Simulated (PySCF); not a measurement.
**How the numerical set-up moves the result for ZnP (quartet)**

Aim: see how much the energy and properties of ZnP (quartet) depend on the numerical set-up.

Computed with PySCF 2.14.0. Level: method and basis as typed in the scripts.

1 further run of the same task is left out (it didn't finish).

## Step 1: Where the work starts

ZnP (quartet): 2 atoms, charge 0, spin multiplicity 4.

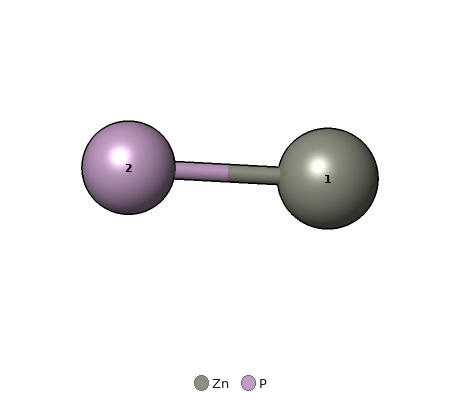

As it starts; zinc grey, phosphorus pink; atoms are numbered from 1 in the order of the file.

## Step 2: The run that the others are compared with

input.py reads:

```python
from pyscf import gto, scf

mol = gto.M(
    atom='Zn 0 0 0; P 0 0 2.142',
    basis='x2c-svpall',
    charge=0,
    spin=3,
    verbose=4,
)
mf = scf.UHF(mol)
mf = mf.sfx2c1e()
mf.kernel()
mf.stability(internal=True, external=True)
mf.dip_moment()
print('orbital energies (hartree):', [e[max(0, n-3):n+3].round(4) for e, n in zip(mf.mo_energy, mol.nelec)])
```

On the command line:

```bash
$ OMP_NUM_THREADS=1 python input.py
```

Its log is not repeated here.

It gives: E(SCF) = -2135.326386 Eh, 11 cycles, ⟨S²⟩ = 3.770, μ = 1.40 D, internal stable; real -> complex stable; UHF/UKS -> GHF/GKS stable.

The bond length is a typed value, not an optimised one. The quartet is typed in the script; nothing here shows that it is the ground state.

## Step 3: Lanl2dz (core potential on, X2C off)

Variant 1 changes basis set: x2c-svpall → lanl2dz; core potential: off → on; spin-free X2C: on → off. The core potential changes with it: totals don't compare.

Edit input.py of step 2 so:

```diff
@@ -4,3 +4,4 @@
     atom='Zn 0 0 0; P 0 0 2.142',
-    basis='x2c-svpall',
+    basis='lanl2dz',
+    ecp={'Zn': 'lanl2dz', 'P': 'lanl2dz'},
     charge=0,
@@ -10,3 +11,2 @@
 mf = scf.UHF(mol)
-mf = mf.sfx2c1e()
 mf.kernel()
```

On the command line:

```bash
$ OMP_NUM_THREADS=1 python input.py
```

Log:

```text
PySCF version 2.14.0

[INPUT] verbose = 4
[INPUT] num. atoms = 2
[INPUT] num. electrons = 17
[INPUT] charge = 0
[INPUT] spin (= nelec alpha-beta = 2S) = 3
[INPUT] symmetry False subgroup None
[INPUT] Mole.unit = angstrom
[INPUT] Symbol           X                Y                Z      unit          X                Y                Z       unit  Magmom
[INPUT]  1 Zn     0.000000000000   0.000000000000   0.000000000000 AA    0.000000000000   0.000000000000   0.000000000000 Bohr   0.0
[INPUT]  2 P      0.000000000000   0.000000000000   2.142000000000 AA    0.000000000000   0.000000000000   4.047793358818 Bohr   0.0

nuclear repulsion = 14.8228910621849
number of shells = 10
number of NR pGTOs = 46
number of NR cGTOs = 26
basis = lanl2dz
ecp = {'Zn': 'lanl2dz', 'P': 'lanl2dz'}

******** <class 'pyscf.scf.uhf.UHF'> ********
method = UHF
initial guess = minao
damping factor = 0
level_shift factor = 0
DIIS = <class 'pyscf.scf.diis.CDIIS'>
diis_start_cycle = 1
diis_space = 8
diis_damp = 0
SCF conv_tol = 1e-09
SCF conv_tol_grad = None
SCF max_cycles = 50
direct_scf = True
direct_scf_tol = 1e-13
number electrons alpha = 10  beta = 7
Set gradient conv threshold to 3.16228e-05
init E= -64.0214797564916
[... the frontier-level lines of each cycle are left out ...]

cycle= 1 E= -30.2252767443874  delta_E= 33.8  |g|= 2.98  |ddm|= 6.86
cycle= 2 E= -52.5860249797345  delta_E= -22.4  |g|= 2.95  |ddm|= 7.35
cycle= 3 E= -67.5487324119316  delta_E=  -15  |g|= 2.39  |ddm|= 3.43
cycle= 4 E= -67.7823637458412  delta_E= -0.234  |g|= 2.21  |ddm|= 0.929
cycle= 5 E= -68.14976073789  delta_E= -0.367  |g|=  2.1  |ddm|= 0.64

cycle= 6 E= -69.3712500330077  delta_E= -1.22  |g|= 1.12  |ddm|=  1.1
cycle= 7 E= -69.7787325535724  delta_E= -0.407  |g|= 0.103  |ddm|= 0.902
cycle= 8 E= -69.7899496599303  delta_E= -0.0112  |g|= 0.0334  |ddm|= 0.367
cycle= 9 E= -69.7916425655556  delta_E= -0.00169  |g|= 0.0101  |ddm|= 0.114
cycle= 10 E= -69.7920654749648  delta_E= -0.000423  |g|= 0.00365  |ddm|= 0.0604
cycle= 11 E= -69.7921254167275  delta_E= -5.99e-05  |g|= 0.00153  |ddm|= 0.0173
cycle= 12 E= -69.7921402249556  delta_E= -1.48e-05  |g|= 0.000509  |ddm|= 0.0117
cycle= 13 E= -69.7921416092586  delta_E= -1.38e-06  |g|= 7.82e-05  |ddm|= 0.00538
cycle= 14 E= -69.7921416233368  delta_E= -1.41e-08  |g|= 1.5e-05  |ddm|= 0.000481
cycle= 15 E= -69.7921416239242  delta_E= -5.87e-10  |g|= 3.26e-06  |ddm|= 0.000111
Extra cycle  E= -69.7921416239443  delta_E= -2.02e-11  |g|= 1.48e-06  |ddm|= 9.58e-06
converged SCF energy = -69.7921416239443  <S^2> = 3.766269  2S+1 = 4.0081263
uhf_internal: lowest eigs of H = [0.10537505 0.10538035 0.22892468]
<class 'pyscf.scf.uhf.UHF'> wavefunction is stable in the internal stability analysis
uhf_real2complex: lowest eigs of H = [0.06641882 0.0664246  0.12450186]
<class 'pyscf.scf.uhf.UHF'> wavefunction is stable in the real -> complex stability analysis
uhf_external: lowest eigs of H = [2.47394684e-07 1.63647678e-02 3.25751028e-02]
<class 'pyscf.scf.uhf.UHF'> wavefunction is stable in the UHF/UKS -> GHF/GKS stability analysis
Dipole moment(X, Y, Z, Debye): -0.00000,  0.00000, -1.54190
orbital energies (hartree): [array([-0.3802, -0.3802, -0.2708,  0.0431,  0.0431,  0.092 ]), array([-0.8285, -0.623 , -0.3232,  0.0079,  0.0079,  0.0341])]
```

Wall time 1.2 s (1 thread of Arm Neoverse V1, shared host).

This run: E(SCF) = -69.792142 Eh, 15 cycles, ⟨S²⟩ = 3.766, μ = 1.54 D, internal stable; real -> complex stable; UHF/UKS -> GHF/GKS stable.

## Step 4: Def2-svpd (X2C off)

Variant 2 changes basis set: x2c-svpall → def2-svpd; spin-free X2C: on → off.

Edit input.py of step 2 so:

```diff
@@ -4,3 +4,3 @@
     atom='Zn 0 0 0; P 0 0 2.142',
-    basis='x2c-svpall',
+    basis='def2-svpd',
     charge=0,
@@ -10,3 +10,2 @@
 mf = scf.UHF(mol)
-mf = mf.sfx2c1e()
 mf.kernel()
```

On the command line:

```bash
$ OMP_NUM_THREADS=1 python input.py
```

Log:

```text
[... 4 set-up lines left out, the same as in an earlier log ...]
[INPUT] num. electrons = 45
[... 8 set-up lines left out, the same as in an earlier log ...]
nuclear repulsion = 111.171682966387
number of shells = 22
number of NR pGTOs = 118
number of NR cGTOs = 58
basis = def2-svpd
ecp = {}
[... 15 set-up lines left out, the same as in an earlier log ...]
number electrons alpha = 24  beta = 21
[... 1 set-up line left out, the same as in an earlier log ...]
init E= -2117.75011446629
[... the frontier-level lines of each cycle are left out ...]

cycle= 1 E= -2118.11355957238  delta_E= -0.363  |g|= 0.125  |ddm|= 1.57
cycle= 2 E= -2118.13719842544  delta_E= -0.0236  |g|= 0.0585  |ddm|= 0.613
cycle= 3 E= -2118.14177820769  delta_E= -0.00458  |g|= 0.0292  |ddm|= 0.177
cycle= 4 E= -2118.14414806957  delta_E= -0.00237  |g|= 0.0158  |ddm|= 0.137
cycle= 5 E= -2118.14487185939  delta_E= -0.000724  |g|= 0.00882  |ddm|= 0.0699
cycle= 6 E= -2118.14516971475  delta_E= -0.000298  |g|= 0.00451  |ddm|= 0.0534
cycle= 7 E= -2118.14527403758  delta_E= -0.000104  |g|= 0.00149  |ddm|= 0.0433
cycle= 8 E= -2118.14528209788  delta_E= -8.06e-06  |g|= 0.00027  |ddm|= 0.0118
cycle= 9 E= -2118.14528225568  delta_E= -1.58e-07  |g|= 6.37e-05  |ddm|= 0.0024
cycle= 10 E= -2118.14528226473  delta_E= -9.05e-09  |g|= 1.62e-05  |ddm|= 0.000395
cycle= 11 E= -2118.14528226534  delta_E= -6.01e-10  |g|= 5.4e-06  |ddm|= 6.7e-05
Extra cycle  E= -2118.1452822654  delta_E= -6.18e-11  |g|= 3.01e-06  |ddm|= 1.83e-05
converged SCF energy = -2118.1452822654  <S^2> = 3.7685138  2S+1 = 4.0092462
uhf_internal: lowest eigs of H = [0.11460191 0.11461318 0.23102275]
<class 'pyscf.scf.uhf.UHF'> wavefunction is stable in the internal stability analysis
uhf_real2complex: lowest eigs of H = [0.08439498 0.08439637 0.12281832]
<class 'pyscf.scf.uhf.UHF'> wavefunction is stable in the real -> complex stability analysis
uhf_external: lowest eigs of H = [1.23294320e-06 9.34842917e-03 3.12348873e-02]
<class 'pyscf.scf.uhf.UHF'> wavefunction is stable in the UHF/UKS -> GHF/GKS stability analysis
Dipole moment(X, Y, Z, Debye):  0.00000, -0.00000, -0.95595
orbital energies (hartree): [array([-0.3794, -0.3794, -0.2686,  0.0508,  0.0508,  0.101 ]), array([-0.816 , -0.6212, -0.3425,  0.0176,  0.0176,  0.0299])]
```

It took 3 s on 1 thread of Arm Neoverse V1, shared host.

Result: E(SCF) = -2118.145282 Eh, 11 cycles, ⟨S²⟩ = 3.769, μ = 0.96 D, internal stable; real -> complex stable; UHF/UKS -> GHF/GKS stable.

## Step 5: Side by side

| run | E(SCF) (hartree) | from base (eV) | cycles | gap, α spin (eV) | SCF dipole (D) | functions | after the SCF |
| --- | --- | --- | --- | --- | --- | --- | --- |
| base | -2135.326386 | 0 | 11 | 11.66 | 1.40 | 54 | stable |
| lanl2dz (core potential on, X2C off) | -69.792142 | not comparable | 15 | 8.54 | 1.54 | 26 | stable |
| def2-svpd (X2C off) | -2118.145282 | not comparable | 11 | 8.69 | 0.96 | 58 | stable |

Wall time on 1 thread of Arm Neoverse V1, shared host, start-up included: base 3 s; lanl2dz (core potential on, X2C off) 1.2 s; def2-svpd (X2C off) 3 s.

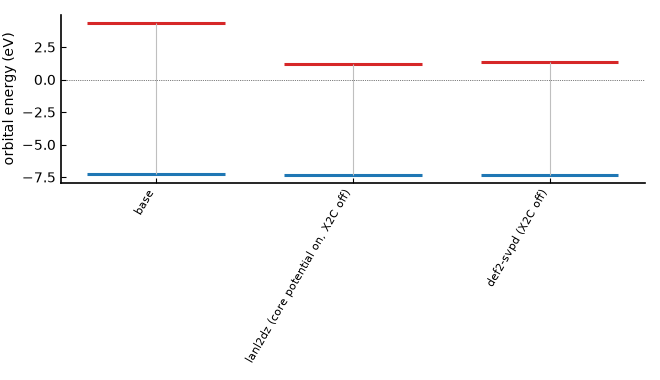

Highest filled (blue) and lowest empty (red) level of each run. Open-shell runs show the α spin alone.

**Reading.** Total energies from different bases, Hamiltonians or methods carry different errors, so properties are taken as differences within one set-up.
